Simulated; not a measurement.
# Gap series from Fe(110) / 4.75 Å vacuum / Fe(110), part 2 of 2

Wanted: the decay constant and apparent barrier from a series of gaps about Fe(110) / 4.75 Å vacuum / Fe(110).

unnamed code; plane-wave DFT, PBEsol, PAW files, collinear spin; density and current solved under bias between two reservoirs (Landauer), atoms on ideal sites; PAW set soft_1.

So far: The starting structure; The sweep at 4.75 Å.

## (2) The sweep at 4.75 Å (continued)

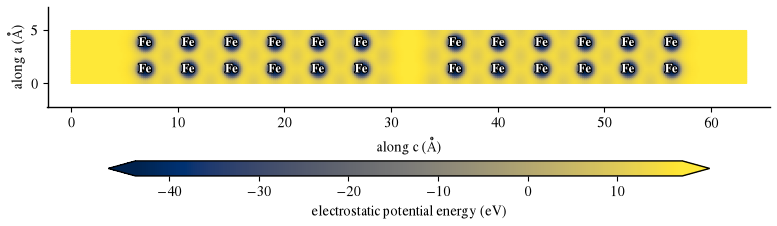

Electrostatic potential energy in the ca plane at fractional y = 0.000, with atoms of Fe within 0.2 Å of it. With pseudopotentials it is smooth inside the atoms' cores, unlike the true potential. The map starts off the cell's origin, so that atoms lie inside it.

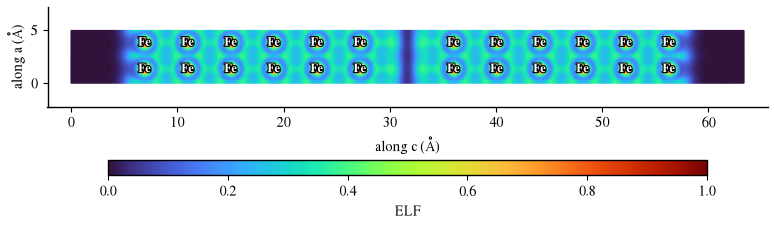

ELF in the ca plane at fractional y = 0.000, with atoms of Fe within 0.2 Å of it. It is the smooth field of the valence electrons, not physical close to the nuclei. The map starts off the cell's origin, so that atoms lie inside it.

I/V at 0.6 V is 0.06512 G0 per cell. The conductance at 0 V is 1.4 times that: the 0 V transmission averaged over ±0.3 eV is 0.086; the step from there to 0.065 is the change of the transmission under bias.

By hand: at 0.6 V the transmission averages 0.0648 per spin between −V/2 and V/2, so I ≈ G0 T V = 7.748×10⁻⁵ S × 0.0648 × 0.6 V = 3.0e-6 A, against 3.0e-6 A from the program's sum.

## (3) Gap of 6.5 Å, plane to plane

The gap changes to 6.5 Å.

a

The cell differs from the one that the last finished run ended in (c 63.342 → 65.092 Å).

Contents of input.yaml:

```yaml
crystal:
  lattice:
    - [1.43325, -2.0269215883, 0.0]
    - [1.43325, 2.0269215883, 0.0]
    - [0.0, 0.0, 65.092274942]
  atoms:
    - { symbol: Fe, position: [0.0, 0.0, 0.1075396429], spin: 3.0 }
    - { symbol: Fe, position: [0.5, 0.5, 0.1386788462], spin: 3.0 }
    - { symbol: Fe, position: [0.0, 0.0, 0.1698180496], spin: 3.0 }
    - { symbol: Fe, position: [0.5, 0.5, 0.200957253], spin: 3.0 }
    - { symbol: Fe, position: [0.0, 0.0, 0.2320964564], spin: 3.0 }
    - { symbol: Fe, position: [0.5, 0.5, 0.2632356598], spin: 3.0 }
    - { symbol: Fe, position: [0.0, 0.0, 0.2943748632], spin: 3.0 }
    - { symbol: Fe, position: [0.5, 0.5, 0.3255140666], spin: 3.0 }
    - { symbol: Fe, position: [0.0, 0.0, 0.3566532699], spin: 3.0 }
    - { symbol: Fe, position: [0.5, 0.5, 0.3877924733], spin: 3.0 }
    - { symbol: Fe, position: [0.0, 0.0, 0.4189316767], spin: 3.0 }
    - { symbol: Fe, position: [0.5, 0.5, 0.4500708801], spin: 3.0 }
    - { symbol: Fe, position: [0.5, 0.5, 0.5499291199], spin: 3.0 }
    - { symbol: Fe, position: [0.0, 0.0, 0.5810683233], spin: 3.0 }
    - { symbol: Fe, position: [0.5, 0.5, 0.6122075267], spin: 3.0 }
    - { symbol: Fe, position: [0.0, 0.0, 0.6433467301], spin: 3.0 }
    - { symbol: Fe, position: [0.5, 0.5, 0.6744859334], spin: 3.0 }
    - { symbol: Fe, position: [0.0, 0.0, 0.7056251368], spin: 3.0 }
    - { symbol: Fe, position: [0.5, 0.5, 0.7367643402], spin: 3.0 }
    - { symbol: Fe, position: [0.0, 0.0, 0.7679035436], spin: 3.0 }
    - { symbol: Fe, position: [0.5, 0.5, 0.799042747], spin: 3.0 }
    - { symbol: Fe, position: [0.0, 0.0, 0.8301819504], spin: 3.0 }
    - { symbol: Fe, position: [0.5, 0.5, 0.8613211538], spin: 3.0 }
    - { symbol: Fe, position: [0.0, 0.0, 0.8924603571], spin: 3.0 }
magnetization:
  spin_polarized: true
kpoints:
  mp_grid: { grid: [8, 8, 1] }
hamiltonian:
  xc: pbesol
  pseudopotentials: { kind: paw, paw: { folder: soft_1 }, xc_functional: pbe }
scf:
  occupations: { method: fermi_dirac, width: 0.1 }
  max_iter: 80
output:
  current_voltage:
    leads: [[5, 7], [17, 19]]
    bias: [0.6]
    kmesh: [18, 18]
    de: 0.036
    electrode_ends: [11, 12]
  write_potential: true
  write_density: true
  volumetric_format: npy
```

On the command line:

```bash
$ dft run input.yaml --threads 4 --pin off --max-ram 15360MiB --backend cpu --events-out ev --progress --plain --runs-dir out
```

Numbers of over 12 decimals in the logs are rounded to 6 here.

The program printed:

```text
[...]
Crystal: 24 atoms, lattice volume = 378.197 Å³
Basis set: ecut = 420 eV, 7351 PW (Γ)
Bands: 274, of which v1, the nominal top of the filled ones, is band 192 counted from 1 (191 counted from 0)
Symmetry: 8 space group operations
[...]
k-points: 21 of 64
[...]
Starting moments: Σ|m| = 72 μB on 24 of 24 sites
[...]
k-point 20 ↓: bands = [... 188 lower, 14.0993, 14.0997, 14.2168, 14.2168, 14.2442, 14.2444, 14.2582, 14.2588, ... 78 higher]
--- Current–voltage curve ---
[...]
electrodes : end at 29.30 and 35.80 Å
  density    : 290 bands, filled at a thermal energy of 1.000e-1 eV; current at 300 K
[...]
At 0 V the conductance is 1.0071e-6 S, 1.7334e13 S/m².
[key lines of the parts left out:]
SCF converged after 16 iterations
Magnetization: 56.3545 μB (220.1772 up, 163.8228 down)
Free energy (F): -106767.409338 eV
Fermi energy:    11.921709 eV
```

Wall time 15 min (4 threads of Intel Xeon 6975P-C (Granite Rapids), shared host); peak memory 5.8 GiB; 51 min of CPU time.

This step gave:

```yaml
free_energy: -106767.4093 eV
energy_at_zero_smearing: -106766.9604 eV
fermi_energy: 11.92 eV
magnetization: 56.35 μB
absolute_magnetization: 58.77 μB
conductance_at_0_v: 1.73e13 S/m²
conductance_at_0_v_per_cell: 0.01300 G₀
current_at_0p6_v: 3.31e-7 A
voltage_drop_at_0p6_v: 0.5938 V
i_v_at_the_lowest_positive_bias_per_cell: 0.007110 G₀
```

Cell area 5.810 Å². Current through one cell against bias:

```tsv
bias (V)	I (nA)	current ampere up (nA)	current_ampere down (nA)
0.000	0	0	0
0.600	331	119	211
```

I/V at 0.6 V is 0.007110 G0 per cell, against 0.06512 at 4.75 Å. The conductance at 0 V is 1.8 times that: the 0 V transmission averaged over ±0.3 eV is 0.014; the step from there to 0.0071 is the change of the transmission under bias.

## (4) Gap of 3.25 Å, plane to plane

The electrodes are moved to 3.25 Å; the physical settings stay.

t

The cell differs from the one that the last finished run ended in (c 65.092 → 61.842 Å).

input.yaml, the sections that differ from step 3:

```yaml
crystal:
  lattice:
    - [1.43325, -2.0269215883, 0.0]
    - [1.43325, 2.0269215883, 0.0]
    - [0.0, 0.0, 61.842274942]
  atoms:
    - { symbol: Fe, position: [0.0, 0.0, 0.1131911788], spin: 3.0 }
    - { symbol: Fe, position: [0.5, 0.5, 0.1459668422], spin: 3.0 }
    - { symbol: Fe, position: [0.0, 0.0, 0.1787425056], spin: 3.0 }
    - { symbol: Fe, position: [0.5, 0.5, 0.211518169], spin: 3.0 }
    - { symbol: Fe, position: [0.0, 0.0, 0.2442938325], spin: 3.0 }
    - { symbol: Fe, position: [0.5, 0.5, 0.2770694959], spin: 3.0 }
    - { symbol: Fe, position: [0.0, 0.0, 0.3098451593], spin: 3.0 }
    - { symbol: Fe, position: [0.5, 0.5, 0.3426208227], spin: 3.0 }
    - { symbol: Fe, position: [0.0, 0.0, 0.3753964861], spin: 3.0 }
    - { symbol: Fe, position: [0.5, 0.5, 0.4081721495], spin: 3.0 }
    - { symbol: Fe, position: [0.0, 0.0, 0.4409478129], spin: 3.0 }
    - { symbol: Fe, position: [0.5, 0.5, 0.4737234764], spin: 3.0 }
    - { symbol: Fe, position: [0.5, 0.5, 0.5262765236], spin: 3.0 }
    - { symbol: Fe, position: [0.0, 0.0, 0.5590521871], spin: 3.0 }
    - { symbol: Fe, position: [0.5, 0.5, 0.5918278505], spin: 3.0 }
    - { symbol: Fe, position: [0.0, 0.0, 0.6246035139], spin: 3.0 }
    - { symbol: Fe, position: [0.5, 0.5, 0.6573791773], spin: 3.0 }
    - { symbol: Fe, position: [0.0, 0.0, 0.6901548407], spin: 3.0 }
    - { symbol: Fe, position: [0.5, 0.5, 0.7229305041], spin: 3.0 }
    - { symbol: Fe, position: [0.0, 0.0, 0.7557061675], spin: 3.0 }
    - { symbol: Fe, position: [0.5, 0.5, 0.788481831], spin: 3.0 }
    - { symbol: Fe, position: [0.0, 0.0, 0.8212574944], spin: 3.0 }
    - { symbol: Fe, position: [0.5, 0.5, 0.8540331578], spin: 3.0 }
    - { symbol: Fe, position: [0.0, 0.0, 0.8868088212], spin: 3.0 }
# magnetization, kpoints, hamiltonian, scf, output: as in step 3
```

The program printed:

```text
[...]
Crystal: 24 atoms, lattice volume = 359.314 Å³
Basis set: ecut = 420 eV, 6973 PW (Γ)
Bands: 274, of which v1, the nominal top of the filled ones, is band 192 counted from 1 (191 counted from 0)
Symmetry: 8 space group operations
[...]
k-points: 21 of 64
[...]
Starting moments: Σ|m| = 72 μB on 24 of 24 sites
[...]
k-point 20 ↓: bands = [... 188 lower, 14.9416, 14.9921, 15.0862, 15.0913, 15.0928, 15.1079, 15.1254, 15.1724, ... 78 higher]
--- Current–voltage curve ---
[...]
electrodes : end at 29.30 and 32.55 Å
  density    : 287 bands, filled at a thermal energy of 1.000e-1 eV; current at 300 K
[...]
At 0 V the conductance is 2.2847e-5 S, 3.9323e14 S/m².
[key lines of the parts left out:]
SCF converged after 17 iterations
Magnetization: 56.4816 μB (220.2408 up, 163.7592 down)
Free energy (F): -106768.037358 eV
Fermi energy:    12.794173 eV
```

Elapsed: 14 min, on 4 threads; peak memory 5.5 GiB; 47 min of CPU time.

Numbers from this step:

| Item | Value |
| --- | --- |
| free energy | -106768.0374 eV |
| energy at zero smearing | -106767.6015 eV |
| Fermi energy | 12.79 eV |
| magnetization | 56.48 μB |
| absolute magnetization | 58.92 μB |
| conductance at 0 V | 3.93e14 S/m² |
| conductance at 0 V per cell | 0.2949 G₀ |
| current at 0.6 V | 1.20e-5 A |
| voltage drop at 0.6 V | 0.4976 V |
| I/V at the lowest positive bias, per cell | 0.2591 G₀ |

Cell area 5.810 Å². Table of current through one cell by bias:

```tsv
bias (V)	I (μA)	current ampere up (μA)	current_ampere down (μA)
0.000	0	0	0
0.600	12.0	9.73	2.32
```

I/V at 0.6 V is 0.2591 G0 per cell, against 0.007110 at 6.5 Å.

By hand for the two widest gaps: β = ln(0.0651/0.00711) / (6.5 − 4.75) Å = 1.27 Å⁻¹, and ħ²β²/8m = 0.9525 eV Å² × β² = 1.53 eV.

## (5) The ladder

Times are for 4 threads of Intel Xeon 6975P-C (Granite Rapids), shared host. Results by setting:

```tsv
no.	gap width (A, plane to plane)	I/V at the lowest positive bias, per cell (G₀)	current at 0.6 V (A)	time	memory (GiB)
1	3.25	0.2591	1.20e-5	14 min	5.5
2	4.75	0.06512	3.03e-6	14 min	6.9
3	6.5	0.007110	3.31e-7	15 min	5.8
```

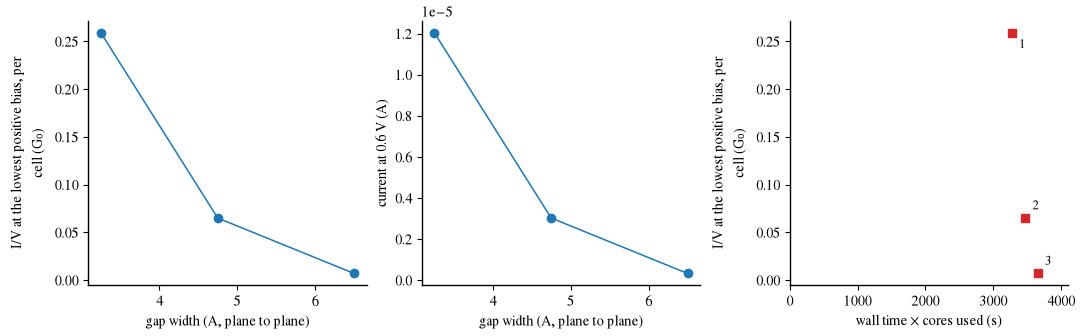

The series as plots; the last panel sets the first result against cost, with the runs numbered as in the table.

The runs together. Table of transmission per spin at 0 V, zone mean by energy, zero at the Fermi level:

```tsv
energy (eV)	3.25	4.75	6.5
-0.288	0.364	0.102	0.00533
-0.252	0.351	0.103	0.00650
-0.216	0.332	0.0759	0.00413
-0.180	0.326	0.0724	0.00913
-0.144	0.315	0.0740	0.00768
-0.108	0.306	0.0799	0.00707
-0.072	0.297	0.0741	0.00671
-0.036	0.294	0.0812	0.00667
0.000	0.296	0.0860	0.0156
0.036	0.289	0.0977	0.0160
0.072	0.285	0.101	0.0173
0.108	0.286	0.0912	0.0208
0.144	0.291	0.0787	0.0217
0.180	0.302	0.0788	0.0232
0.216	0.305	0.0778	0.0191
0.252	0.316	0.0879	0.0248
0.288	0.314	0.0997	0.0270
```

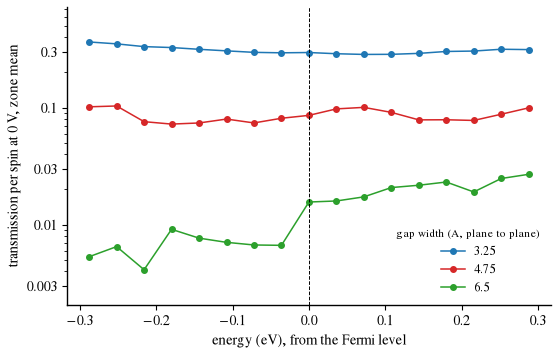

Transmission per spin at 0 V, zone mean against energy.

## (6) What came out

```
I/V at 0.6 V, gap 3.25 Å                      : 0.2591 G0 per cell
I/V at 0.6 V, gap 4.75 Å                      : 0.06512 G0 per cell
I/V at 0.6 V, gap 6.5 Å                       : 0.007110 G0 per cell
decay constant β over all gaps                : 1.11 Å⁻¹
decay constant β between the two widest gaps  : 1.27 Å⁻¹
apparent barrier ħ²β²/8m from the widest gaps : 1.53 eV
```

**Reading.** Between the two widest gaps the current (at 0.6 V) falls by a factor of 3.5 per ångström (β = 1.3 Å⁻¹), an apparent barrier of 1.5 eV. The gaps are counted from plane to plane of nuclei. Over all gaps β is 1.1 Å⁻¹, lower, since the current saturates towards contact (0.26 G0 per cell at 3.25 Å). That is far under a work function; overlap of the surface potentials can't be assumed to explain it, and resonant states of the two faces may carry the current. The conductance at 0 V is 1.4 times I/V at 4.75 Å and 1.8 times I/V at 6.5 Å. At 6.5 Å the 0 V transmission averaged over ±0.3 eV is 0.014; the step from there to 0.0071 is the change of the transmission under bias. The decay is taken from the current. At 0.6 V the share of the bias that falls between the cuts in the two leads rises from 83 % at 3.25 Å to 99.0 % at 6.5 Å. On every other k-point the current at 6.5 Å differs by up to 27 % (at 0.6 V), so the mesh isn't converged. One magnetic start was tried, and the two spins conduct in parallel without mixing.

[Logs are printed without paths, hosts, clocks, repeated set-up lines and the standing remarks that a program may print on its own settings, such as how far it seeks lower states.]

[Hosts, paths, dates, database ids (printed as entryN), source tags and the programs' standing remarks are cut or masked in the printed files.]
